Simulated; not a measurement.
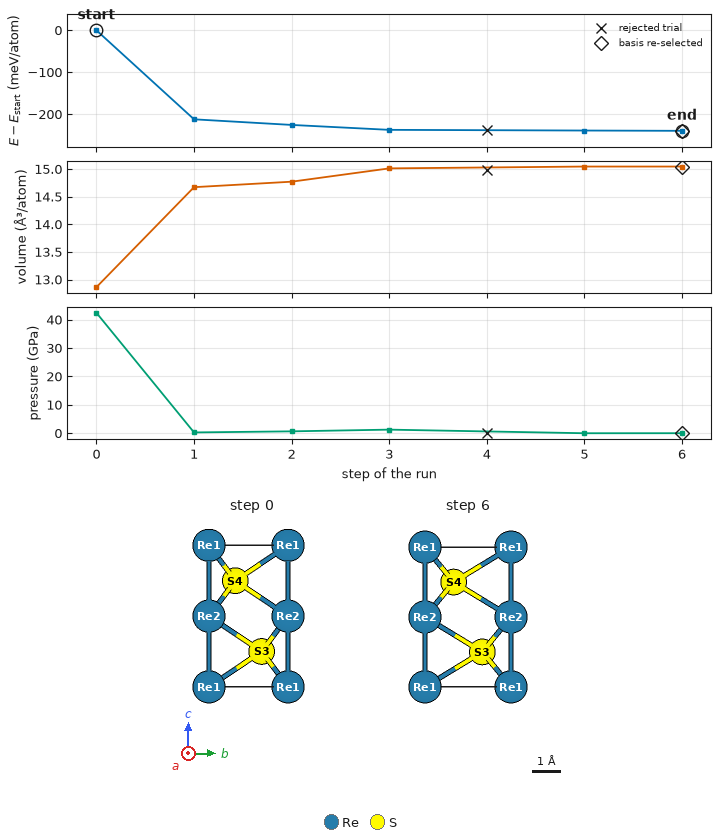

First and last geometry of a relaxation of crystalline ReS (built on the nickel arsenide type) (coarse preliminary run), with the history of the run. A ball-and-stick model of the cell of the calculation, seen along the a axis.

Theory: DFT r2SCAN, scalar-relativistic, plane waves, PAW. (plane-wave cutoff 500 eV; k-point mesh 6 × 6 × 4; occupations gaussian; smearing width 0.1 eV; no spin polarisation; cell and atoms relaxed; force threshold 0.05 eV/Å; at most 80 steps)

### Read the history and describe the run.

It converged. After 4 accepted moves (6 points after the start) the energy has fallen by 239 meV per atom. All forces vanish by symmetry, so only the cell relaxes. The pressure goes from 42.43 to 0.02 GPa. The line search rejected the trial step at point 4 of the run, counted from 0. The SCF was repeated once at an unchanged geometry on a basis and grid sized afresh for the cell, which shifted the energy by 0.7 meV per atom at most. The atoms keep their places relative to the cell (all moves are under 0.005 Å). The drawn cell changes as follows: a = b 3.372 → 3.670 Å (+8.8 %), c 5.226 → 5.160 Å (−1.3 %); the volume changes by +17.0 %. Some distances before and after: Re1–S3 2.344 → 2.481 Å, Re1–Re2 2.613 → 2.580 Å. Bond angles that change, for instance: Re1–S3–Re2 67.7° → 62.7°, Re1–S3–Re1 92.0° → 95.4°. The space group stays P6_3/mmc (No. 194).

Timing: the r2SCAN cell relaxation behind this (4 atoms in its input) took 61 s on one thread of AMD EPYC (Zen 3), with a peak memory of 0.5 GiB. Command: `dft run input.yaml --threads 1 --pin off --max-ram 2560MiB --backend cpu --events-out ev --progress --plain --runs-dir out`. The host was shared, and the program was a development build.
